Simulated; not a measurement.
# Quasiparticle gap of MoS2/MoS2/MoS2 (multilayer of trigonal-prismatic sheets), part 2 of 2

How far does one-shot GW move the PBE gap of MoS2/MoS2/MoS2 (multilayer of trigonal-prismatic sheets)?

PBE, then G0W0 on it, plane waves, PAW. Known limits of the many-body steps: finite bands, screening cutoff and k mesh; no spin-orbit coupling in G0W0; screening cutoff under 40 eV in some runs.

So far. Step 2 (The PBE band structure): Over mesh and path the gap is 1.005 eV, from k = Γ to k = (0.167, 0.167, 0.000). The least direct gap found is 1.720 eV, at k = (0.333, 0.333, 0.000). On the 9×9×1 mesh alone the same run gives 1.081 eV, so that mesh misses an edge of PBE: 1.081 − 1.005 = +0.076 eV. The program's warnings for this run: xc potential rough in thin density.

## 3. The quasiparticle correction

G0W0 replaces the xc potential by a self-energy built once from the orbitals of the start. Levels are corrected in the window of bands that the input names, at points of the mesh.

This step: G0W0 on PBE, plane waves, PAW.

Contents of input.yaml:

```yaml
crystal:
  lattice:
    - [3.1509200992, 0.0, 0.0]
    - [-1.5754600496, 2.7287768512, 0.0]
    - [0.0, 0.0, 53.7]
  atoms:
    - { symbol: Mo, position: [0.3333333333, 0.6666666667, 0.3872916355] }
    - { symbol: S, position: [0.6666666667, 0.3333333333, 0.4164551226] }
    - { symbol: S, position: [0.6666666667, 0.3333333333, 0.3580969431] }
    - { symbol: Mo, position: [0.6666666667, 0.3333333333, 0.5] }
    - { symbol: S, position: [0.3333333333, 0.6666666667, 0.5291484204] }
    - { symbol: S, position: [0.3333333333, 0.6666666667, 0.4708515796] }
    - { symbol: Mo, position: [0.3333333333, 0.6666666667, 0.6127083645] }
    - { symbol: S, position: [0.6666666667, 0.3333333333, 0.6419030569] }
    - { symbol: S, position: [0.6666666667, 0.3333333333, 0.5835448774] }
  periodic: [true, true, false]
kpoints:
  mp_grid: { grid: [9, 9, 1] }
hamiltonian:
  xc: pbe
scf:
  occupations: { method: fixed }
  convergence: { dr2_threshold: 1.0e-10 }
gw:
  n_empty_bands: 614
  ecut_chi: 70.0
  qp_bands: [v3, c3]
  qp_kpoints: band_edges
  screening: { model: contour_deformation }
```

Run with:

```sh
dft run input.yaml --threads 3 --pin off --max-ram 92160MiB --backend cuda --events-out ev --progress --plain --runs-dir out --devices 1 --max-vram 13GiB  # rebuilt from the run's record
```

Numbers of over 12 decimals in the logs are rounded to 6 here.

The log of the run:

```text
GPUs: using 1 of 1 available (devices: 1).
[...]
GPU FFT provider: cuFFT
GPU libraries: cuBLAS 13.8.2, cuFFT 12.4.0, cuSOLVER 12.3.4
Crystal: 9 atoms, lattice volume = 461.721 Å³
Basis set: ecut = 420 eV, 8939 PW (Γ)
Bands: 48, of which v1, the nominal top of the filled ones, is band 39 counted from 1 (38 counted from 0)
Symmetry: 12 space group operations
[...]
k-points: 12 of 81 (time reversal used)
[...]
GPU buffer pool allocated for 207360 grid points (all kernels)
[...]
SCF iter   1: F=—  HF=-20288.267852 eV  |F-HF|=—  |Δ(HF+E_count)|=         —  Δρ=3.43e-3  dr2=1.12e-1  ethr=1.77e-3  ⟨swp⟩=7.3  Hψ=3154  notcnv=0  defer=77
[...]
SCF iter  12: F=-20288.283803 eV  HF=-20288.283803 eV  |F-HF|=2.95e-10  |Δ(HF+E_count)|=  1.71e-10  Δρ=4.98e-8  dr2=1.76e-11  ethr=1.00e-12  ⟨swp⟩=16.5  Hψ=2954  notcnv=0
SCF 1 converged in 12 iterations: F = -20288.283803 eV  dr2 = 1.76e-11
[...]
NSCF: frozen V_eff on 12 k-points
the band table was solved once the SCF had ended and its energy, with any forces and stress, was formed, with the checks that follow a solve (2919 applications of the Hamiltonian). They found nothing against the state; the energy, forces and stress were not computed again (output.eigenvalues in the input reference)
[...]
G₀W₀ screening: q 1/12
[... further progress lines ...]
[...]
SCF converged after 12 iterations
Free energy (F): -20288.283803 eV
[...]
Internal energy: -20288.283803 eV  (E = F + TS)
E sigma→0 (E₀):  -20288.283803 eV
Fermi energy:    -5.300592 eV
[...]
--- Band table (eV; the first three rows and the last of 12) ---
  k-point 0: bands = [... 35 lower, -6.9550, -6.2679, -5.6310, -5.3006, -3.1158, -3.1158, -3.0955, -3.0955, ... 5 higher]
  k-point 1: bands = [... 35 lower, -6.6518, -6.2854, -5.8201, -5.6416, -3.3190, -3.2971, -3.2832, -3.2781, ... 5 higher]
  k-point 2: bands = [... 35 lower, -6.8763, -6.5849, -6.4898, -6.4850, -3.9276, -3.7031, -3.5430, -3.4413, ... 5 higher]
  k-point 11: bands = [... 35 lower, -8.0081, -6.0101, -5.9350, -5.8674, -4.1470, -4.1364, -4.1354, -3.3423, ... 5 higher]
--- G₀W₀: contour deformation, 7 samples at zero and on the imaginary axis and 2 off it, 81 q-points, 614 empty bands' worth ---
  eigenvalues of the whole cell's RPA ε∞ on this k-mesh (on a slab, of 1 + 4πα/V) = 1.2847, 5.8356, 5.8356; static W/v taken at q = 0 is 0.311401
  gw.qp_kpoints: band_edges: 11 of 12 stored k-points solved, in 1 pass; an edge of the gap read off the rows below is read off those points alone
    valence top: of the k-points left out ik 8 came nearest to being solved in a further pass, in band 39 (counted from 1, as in the quasiparticle table): it holds the edge there only if its correction is more favourable than any solved in that band by at least 0.915 eV; those differ by 0.228 eV
    conduction bottom: of the k-points left out ik 8 came nearest to being solved in a further pass, in band 40 (counted from 1, as in the quasiparticle table): it holds the edge there only if its correction is more favourable than any solved in that band by at least 0.584 eV; those differ by 0.237 eV
    ik  band        ε_KS         Σx   Σc(E_QP)       V_xc       Z   E_QP_lin       E_QP  E_QP is
     0    37     -6.2679   -18.6549     1.1778   -17.5198  0.7285    -6.2252    -6.2252  root
     0    38     -5.6310   -19.1705     1.0650   -18.1736  0.7362    -5.5629    -5.5628  root
     0    39     -5.3006   -19.5826     0.7672   -18.9627  0.7374    -5.1535    -5.1532  root
     0    40     -3.1158   -13.8096    -4.0105   -18.5105  0.7365    -2.4139    -2.4254  root
     0    41     -3.1158   -13.8096    -4.0105   -18.5105  0.7365    -2.4139    -2.4254  root
     0    42     -3.0955   -13.7650    -4.0014   -18.4675  0.7320    -2.3821    -2.3944  root
     1    37     -6.2854   -18.8920     1.2115   -17.7342  0.7284    -6.2318    -6.2317  root
     1    38     -5.8201   -19.2474     1.1943   -18.1128  0.7355    -5.7603    -5.7603  root
     1    39     -5.6416   -19.4747     0.9425   -18.6575  0.7364    -5.5165    -5.5162  root
     1    40     -3.3190   -13.7073    -3.8843   -18.2099  0.7278    -2.6902    -2.7008  root
     1    41     -3.2971   -13.7573    -3.9937   -18.4149  0.7337    -2.6217    -2.6332  root
     1    42     -3.2832   -13.7124    -4.0569   -18.4757  0.7356    -2.5643    -2.5769  root
     2    37     -6.5849   -19.2760     1.3409   -18.0114  0.7254    -6.5087    -6.5086  root
     2    38     -6.4898   -19.3001     1.3499   -18.0146  0.7275    -6.4256    -6.4255  root
     2    39     -6.4850   -19.3056     1.2813   -18.1140  0.7295    -6.3954    -6.3953  root
     2    40     -3.9276   -13.6143    -3.7797   -17.9972  0.7380    -3.3166    -3.3244  root
     2    41     -3.7031   -13.6917    -3.8665   -18.1931  0.7330    -3.0583    -3.0682  root
     2    42     -3.5430   -14.4036    -3.8245   -18.8897  0.7293    -2.8704    -2.8815  root
     3    37     -7.0304   -18.6551     1.5178   -17.1435  0.7238    -7.0242    -7.0242  root
     3    38     -6.8992   -18.8924     1.4890   -17.4187  0.7245    -6.8839    -6.8839  root
     3    39     -6.8260   -19.0323     1.4391   -17.6374  0.7276    -6.7819    -6.7819  root
     3    40     -3.7786   -14.3094    -4.0528   -19.0269  0.7318    -3.1033    -3.1140  root
     3    41     -3.7161   -15.3854    -4.0490   -20.1766  0.7273    -2.9601    -2.9739  root
     3    42     -3.6431   -15.4153    -4.0643   -20.2332  0.7233    -2.8746    -2.8896  root
     4    37     -6.7618   -17.9616     1.4845   -16.3925  0.7363    -6.8464    -6.8462  root
     4    38     -6.6579   -18.2025     1.4368   -16.6967  0.7342    -6.7270    -6.7269  root
     4    39     -6.5908   -18.3977     1.3987   -16.9644  0.7366    -6.6254    -6.6254  root
     4    40     -3.6211   -16.5183    -4.3718   -21.7180  0.7210    -2.7744    -2.7933  root
     4    41     -3.5896   -16.5113    -4.3729   -21.7200  0.7177    -2.7337    -2.7538  root
     4    42     -3.5654   -16.5055    -4.3920   -21.7259  0.7189    -2.7174    -2.7370  root
     5    37     -6.4408   -19.3131     1.3101   -18.0773  0.7261    -6.3666    -6.3665  root
     5    38     -6.2593   -19.3242     1.3775   -17.9981  0.7316    -6.2080    -6.2080  root
     5    39     -6.2390   -19.4069     1.2025   -18.3057  0.7320    -6.1378    -6.1376  root
     5    40     -3.9173   -13.5452    -3.6690   -17.8046  0.7390    -3.3196    -3.3270  root
     5    41     -3.7305   -13.6529    -3.7922   -18.0776  0.7356    -3.0888    -3.0982  root
     5    42     -3.5174   -13.7638    -3.9730   -18.4162  0.7346    -2.8266    -2.8382  root
     6    37     -6.7848   -19.6457     1.4677   -18.2739  0.7243    -6.6891    -6.6890  root
     6    38     -6.7451   -19.6725     1.4390   -18.3228  0.7222    -6.6560    -6.6558  root
     6    39     -6.7316   -19.7054     1.4118   -18.4014  0.7240    -6.6241    -6.6239  root
     6    40     -4.2193   -13.6802    -3.6498   -17.9280  0.7420    -3.6144    -3.6213  root
[...]
10    37     -6.2994   -19.0235     0.9116   -18.2294  0.7336    -6.1822    -6.1819  root
    10    38     -6.2233   -19.1932     0.8783   -18.4381  0.7311    -6.1003    -6.1001  root
    10    39     -6.1647   -19.3446     0.8583   -18.6345  0.7335    -6.0168    -6.0164  root
    10    40     -3.8830   -15.8324    -3.8285   -20.3823  0.7288    -3.1496    -3.1615  root
    10    41     -3.7909   -15.9944    -3.8762   -20.6132  0.7244    -3.0347    -3.0484  root
    10    42     -3.7184   -16.2075    -3.9398   -20.8968  0.7244    -2.9544    -2.9688  root
    11    37     -6.0101   -19.0585     0.5921   -18.6286  0.7356    -5.8482    -5.8479  root
    11    38     -5.9350   -19.2086     0.5584   -18.8173  0.7329    -5.7684    -5.7680  root
    11    39     -5.8674   -19.3775     0.5382   -19.0329  0.7349    -5.6743    -5.6738  root
    11    40     -4.1470   -16.2284    -3.6305   -20.5851  0.7343    -3.4103    -3.4208  root
    11    41     -4.1364   -16.2201    -3.6272   -20.5896  0.7296    -3.3823    -3.3941  root
    11    42     -4.1354   -16.2163    -3.6269   -20.5853  0.7296    -3.3815    -3.3933  root
```

The job ended after 5 min (1 × NVIDIA H100 80GB HBM3 (shared by 6 runs) with 3 threads of AMD EPYC 7R13 (Zen 3), shared host; peak memory 3.4 GiB).

This step gave:

```yaml
bands_summed: 653
plane_waves_in_the_screening_matrix: 601
q_points_in_the_mesh: 81
g0w0_gap_over_the_corrected_points: 1.532 eV
k_of_the_valence_top: 0, 0, 0
k_of_the_conduction_bottom: 0.1111, 0.2222, 0
starting_gap_on_the_mesh: 1.081 eV
z_at_the_valence_top: 0.7374
z_at_the_conduction_bottom: 0.7420
least_direct_g0w0_gap_over_the_corrected_points: 2.253 eV
```

Over 11 of 12 irreducible mesh points the G0W0 gap is 1.532 eV, from k = Γ to k = (0.111, 0.222, 0.000). The PBE gap of this run on the mesh is 1.081 eV. The two states that bound the G0W0 gap lie that far apart at the start, so the correction of the gap is 1.532 − 1.081 = +0.451 eV.

Labels follow the order of the start: v1 is the top filled band, c1 the lowest empty one; levels that stay degenerate share a row, the window can cut a multiplet, doubted levels are not marked in this list, bands outside the window were not corrected, and the list may be a part of the corrected levels. The levels before and after the correction (eV, zero at the valence-band top of each column):

```csv
,conduction bottom,valence top
Kohn-Sham,1.08,0.00
G0W0,1.53,0.00
```

```csv
,level,occupation,energy (eV)
Kohn-Sham,Γ v3,2,-0.967
Kohn-Sham,Γ v2,2,-0.330
Kohn-Sham,Γ v1,2,0.000
Kohn-Sham,Γ c1-c2,0,2.185
Kohn-Sham,Γ c3,0,2.205
Kohn-Sham,(0.111 0.222 0) v3,2,-1.484
Kohn-Sham,(0.111 0.222 0) v2,2,-1.445
Kohn-Sham,(0.111 0.222 0) v1,2,-1.431
Kohn-Sham,(0.111 0.222 0) c1,0,1.081
Kohn-Sham,(0.111 0.222 0) c2,0,1.349
Kohn-Sham,(0.111 0.222 0) c3,0,1.631
G0W0,Γ v3,2,-1.072
G0W0,Γ v2,2,-0.410
G0W0,Γ v1,2,0.000
G0W0,Γ c1-c2,0,2.728
G0W0,Γ c3,0,2.759
G0W0,(0.111 0.222 0) v3,2,-1.536
G0W0,(0.111 0.222 0) v2,2,-1.503
G0W0,(0.111 0.222 0) v1,2,-1.471
G0W0,(0.111 0.222 0) c1,0,1.532
G0W0,(0.111 0.222 0) c2,0,1.843
G0W0,(0.111 0.222 0) c3,0,2.162
```

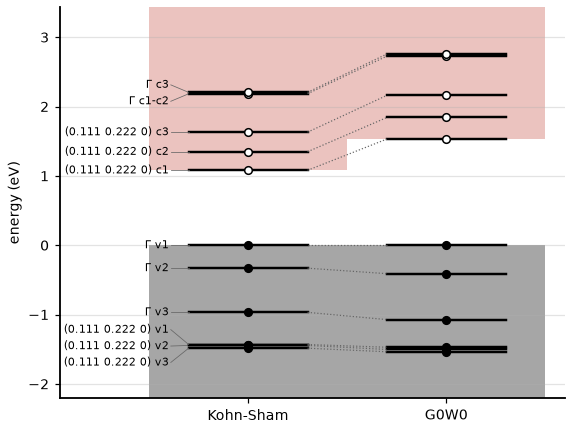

Levels before and after the correction. Shaded: valence and conduction bands. Filled marks are occupied levels, open marks empty ones.

The parts of the quasiparticle energy for the two states that bound the G0W0 gap, in eV on the run's own scale (QP = start + Σx + Σc − Vxc, with Σc at the quasiparticle energy):

```csv
edge,k,band,start,Σx,Σc,Vxc,Z,QP
valence top,Γ,39,−5.301,−19.583,0.767,−18.963,0.737,−5.153
conduction bottom,"(0.111, 0.222, 0.000)",40,−4.219,−13.680,−3.650,−17.928,0.742,−3.621
```

## 4. Spin-orbit coupling in PBE

This run has two-component orbitals with spin-orbit coupling.

This step: DFT, PBE with spin-orbit coupling, plane waves, PAW.

input.yaml, the sections that differ from step 3:

```yaml
kpoints:
  mp_grid: { grid: [9, 9, 1] }
  band_path:
    path:
      - [0.0, 0.0, 0.0]
      - [0.5, 0.0, 0.0]
      - [0.3333333333, 0.3333333333, 0.0]
      - [0.1666666667, 0.1666666667, 0.0]
    npoints: 1
scf:
  occupations: { method: fermi_dirac, width: 0.02 }
  n_extra_bands: 14
magnetization:
  noncollinear: true
  spin_orbit: true
output:
  eigenvalues: true
  write_density: true
  write_potential: true
  elf: true
  volumetric_format: npy
# crystal, hamiltonian: as in step 3
# gw: removed
```

The log of the run:

```text
[...]
GPUs: using 1 of 1 available (devices: 1).
[...]
non-collinear run that drives no moment, with spin-orbit: no starting moment large enough to seed its density (crystal.atoms[].spin), no starting occupations that ask for one, no magnetisation constraint and no magnetic field, so the semilocal B_xc is pinned to zero
[...]
GPU FFT provider: cuFFT
GPU libraries: cuBLAS 13.8.2, cuFFT 12.4.0, cuSOLVER 12.3.4
Crystal: 9 atoms, lattice volume = 461.721 Å³
Basis set: ecut = 420 eV, 8939 PW (Γ)
Bands: 92, of which v1, the nominal top of the filled ones, is band 78 counted from 1 (77 counted from 0)
Symmetry: 12 space group operations + 12 with time reversal
[...]
k-points: 12 of 81 (time reversal used)
Projection manifold: j_resolved (fully-relativistic pseudo-atomic orbitals)
[...]
GPU buffer pool allocated for 207360 grid points (all kernels)
[...]
SCF iter   1: F=—  HF=-20296.072838 eV  |F-HF|=—  |Δ(HF+E_count)|=         —  Δρ=5.18e-2  dr2=1.88e1  dr2_m=0.00e0 (ungated)  ethr=3.10e-3  |M|=0.00e0 ∫|m|=0.00e0 μB  |m|>n=0.0e0 m-floor=0.0e0 τ_xc=0.0e0  β_m=0.30  ⟨swp⟩=11.5  Hψ=8186  notcnv=0
[...]
spin=Noncollinear: Resta preconditioning applied to the charge; magnetization (m_x, m_y, m_z) channels mix plain (no charge-response kernel on spin).
SCF iter   2: F=—  HF=-20292.413344 eV  |F-HF|=—  |Δ(HF+E_count)|=    3.66e0  Δρ=1.92e-2  dr2=2.13e0  dr2_m=0.00e0 (ungated)  ethr=3.10e-3  |M|=0.00e0 ∫|m|=0.00e0 μB  |m|>n=0.0e0 m-floor=0.0e0 τ_xc=0.0e0  β_m=0.33  ⟨swp⟩=4.0  Hψ=2415  notcnv=0  defer=82
[...]
SCF iter  13: F=-20291.819252 eV  HF=-20291.819252 eV  |F-HF|=9.20e-9  |Δ(HF+E_count)|=   2.04e-8  Δρ=1.53e-6  dr2=2.14e-8  dr2_m=0.00e0 (ungated)  ethr=1.28e-10  |M|=0.00e0 ∫|m|=0.00e0 μB  |m|>n=0.0e0 m-floor=0.0e0 τ_xc=0.0e0  ⟨swp⟩=16.0  Hψ=5500  notcnv=0
SCF 1 converged in 13 iterations: F = -20291.819252 eV  dr2 = 2.14e-8
[...]
concurrent solve slots: 2 of 3 are kept, ahead of what memory takes: no pass of the eigensolver takes more rounds on 2
[...]
SCF converged after 13 iterations
Magnetization: |M| = 0.0000 μB,  M = (+0.0000, +0.0000, +0.0000) μB
Absolute magnetization: 0.0000 μB (∫|m|)
  site 0: m = (+0.0000, +0.0000, +0.0000) μB, |m| = 0.0000 μB  (R = 0.99 Å)
  site 1: m = (+0.0000, +0.0000, +0.0000) μB, |m| = 0.0000 μB  (R = 0.99 Å)
  site 2: m = (+0.0000, +0.0000, +0.0000) μB, |m| = 0.0000 μB  (R = 0.99 Å)
  site 3: m = (+0.0000, +0.0000, +0.0000) μB, |m| = 0.0000 μB  (R = 0.99 Å)
  site 4: m = (+0.0000, +0.0000, +0.0000) μB, |m| = 0.0000 μB  (R = 0.99 Å)
  site 5: m = (+0.0000, +0.0000, +0.0000) μB, |m| = 0.0000 μB  (R = 0.99 Å)
  site 6: m = (+0.0000, +0.0000, +0.0000) μB, |m| = 0.0000 μB  (R = 0.99 Å)
  site 7: m = (+0.0000, +0.0000, +0.0000) μB, |m| = 0.0000 μB  (R = 0.99 Å)
  site 8: m = (+0.0000, +0.0000, +0.0000) μB, |m| = 0.0000 μB  (R = 0.99 Å)
Free energy (F): -20291.819252 eV
[...]
Internal energy: -20291.819252 eV  (E = F + TS)
E sigma→0 (E₀):  -20291.819252 eV
Fermi energy:    -4.783961 eV
[...]
--- Band table (eV; the first three rows and the last of 12) ---
  k-point 0: bands = [... 74 lower, -5.6277, -5.6277, -5.2967, -5.2967, -3.1571, -3.1571, -3.1355, -3.1355, ... 10 higher]
  k-point 1: bands = [... 74 lower, -5.8177, -5.8177, -5.6386, -5.6386, -3.3359, -3.3359, -3.3063, -3.3063, ... 10 higher]
  k-point 2: bands = [... 74 lower, -6.4875, -6.4875, -6.4818, -6.4818, -3.9292, -3.9292, -3.7066, -3.7066, ... 10 higher]
  k-point 11: bands = [... 74 lower, -6.0064, -5.8609, -5.8434, -5.8275, -4.1501, -4.1483, -4.1394, -4.1385, ... 10 higher]
```

Wall time 8.6 s (1 × NVIDIA H100 80GB HBM3 (shared by 6 runs) with 3 threads); peak memory 1.4 GiB.

This step gave:

```
gap                             : 0.9974 eV
valence top at                  : Γ
conduction bottom at            : k = (0.167, 0.167, 0.000)
least direct gap                : 1.677 eV
cell height                     : 53.7 Å
thickness between outer atoms   : 15.24 Å
ionisation potential (top face) : 5.297 eV
electron affinity (top face)    : 4.299 eV
```

Over mesh and listed points the gap is 0.997 eV, from k = Γ to k = (0.167, 0.167, 0.000). The least direct gap found is 1.677 eV, at k = (0.333, 0.333, 0.000). On the 9×9×1 mesh alone the same run gives 1.074 eV, so that mesh misses an edge of PBE+SOC: 1.074 − 0.997 = +0.077 eV. PBE+SOC against PBE: 0.997 − 1.005 = −0.008 eV, with the same mesh, set of files (read in its fully relativistic form for the spin-orbit run) and cutoff, and both edges at the same k points. The spin-orbit run sees mesh and listed points alone, so its gap is an upper bound: the coupling can move an edge off these points, the more so as this crystal has no centre of inversion, and the change over the zone, its sign included where it is small, is not known. The program's warnings for this run: xc potential rough in thin density.

## 5. The runs together

Each gap is the least one over the points named; times are wall times on shared hosts, not benchmarks. A G0W0 time includes the run's own self-consistent start. Runs with listed points see these and the mesh alone, so an edge that moves elsewhere is missed. Rows marked * are further runs, not shown as steps, whose inputs differ from the G0W0 step on the same start in the columns given; solver thresholds can differ too.

```csv
level,mesh,"files, cutoff","bands summed, screening",points,gap (eV),valence top,conduction bottom,least direct gap (eV),time
PBE,9×9×1,"soft_2 PAW, 420 eV",-,mesh and path,1.005,Γ,"(0.167, 0.167, 0.000)",1.720,11 s
PBE+SOC,9×9×1,"soft_2 PAW, 420 eV",-,mesh and listed points,0.997,Γ,"(0.167, 0.167, 0.000)",1.677,8.6 s
G0W0@PBE*,9×9×1,"soft_2 PAW, 420 eV","284, 38 eV",11 of 12 irreducible mesh points,1.481,Γ,"(0.111, 0.222, 0.000)",2.273,2.3 min
G0W0@PBE,9×9×1,"soft_2 PAW, 420 eV","653, 70 eV",11 of 12 irreducible mesh points,1.532,Γ,"(0.111, 0.222, 0.000)",2.253,5 min
```

## 6. Results

- PBE gap over mesh and path: 1.005 eV, from k = Γ to k = (0.167, 0.167, 0.000)
- G0W0@PBE gap over 11 of 12 irreducible mesh points: 1.532 eV, from k = Γ to k = (0.111, 0.222, 0.000)
- PBE+SOC gap over mesh and listed points: 0.997 eV
- GW settings: 9×9×1 mesh, 614 empty bands, screening to 70 eV
- known limits: finite bands, screening cutoff and k mesh; no spin-orbit coupling in G0W0; screening cutoff under 40 eV in some runs

What this shows: Over 11 of 12 irreducible mesh points the G0W0 gap is 1.532 eV, from k = Γ to k = (0.111, 0.222, 0.000). The PBE gap of this run on the mesh is 1.081 eV. The two states that bound the G0W0 gap lie that far apart at the start, so the correction of the gap is 1.532 − 1.081 = +0.451 eV. The valence state moves by −5.153 − (−5.301) = +0.148 eV and the conduction state by −3.621 − (−4.219) = +0.598 eV, on the run's own scale; with 284 bands the edge states move by +0.512 and +0.912 eV, so the split between the edges depends on the bands and cutoff. Over mesh and path, PBE puts the conduction bottom at k = (0.167, 0.167, 0.000), where no G0W0 correction was computed. The G0W0 gap over the whole zone is therefore not known from this run; at its settings it can only be equal to or under the 1.532 eV found, and no correction is carried over from another point. For the start itself the gap is 1.005 eV over mesh and path and 1.081 eV on the mesh of the G0W0 run. From 284 bands and 38 eV to 653 bands and 70 eV the gap moves by 1.532 − 1.481 = +0.051 eV; bands and screening cutoff rise together, so their parts are not told apart. Two runs can't test a law of convergence, so the limit is not known. PBE+SOC against PBE: 0.997 − 1.005 = −0.008 eV, with the same mesh, set of files (read in its fully relativistic form for the spin-orbit run) and cutoff, and both edges at the same k points. The spin-orbit run sees mesh and listed points alone, so its gap is an upper bound: the coupling can move an edge off these points, the more so as this crystal has no centre of inversion, and the change over the zone, its sign included where it is small, is not known. What spin-orbit coupling does to the G0W0 levels was not computed, so no sum with the G0W0 gap is formed. The G0W0 runs are scalar-relativistic. No pair of G0W0 runs that differ in the mesh alone is shown (9×9×1 is a supercell whose nearest images lie 28 Å apart), so the error from the mesh is not known here. G0W0 is shown with one set of atomic data (soft_2 PAW), so the error from the files is not known here. A screening cutoff under 40 eV is crude: G0W0@PBE with 284 bands at 38 eV.

[Paths, hosts, dates, memory and timing lines, banners, echoed tables and standing remarks are left out of the program output.]

[Logs are printed without paths, hosts, clocks, repeated set-up lines and the standing remarks that a program may print on its own settings, such as how far it seeks lower states.]

[Runs of the session that timed out or met a known fault of the program may be left out.]

[Cells called generated may have been cut or substituted from an entry of the Crystallography Open Database or the Materials Project.]

[Hosts, paths, dates, database ids (printed as entryN), source tags and the programs' standing remarks are cut or masked in the printed files.]
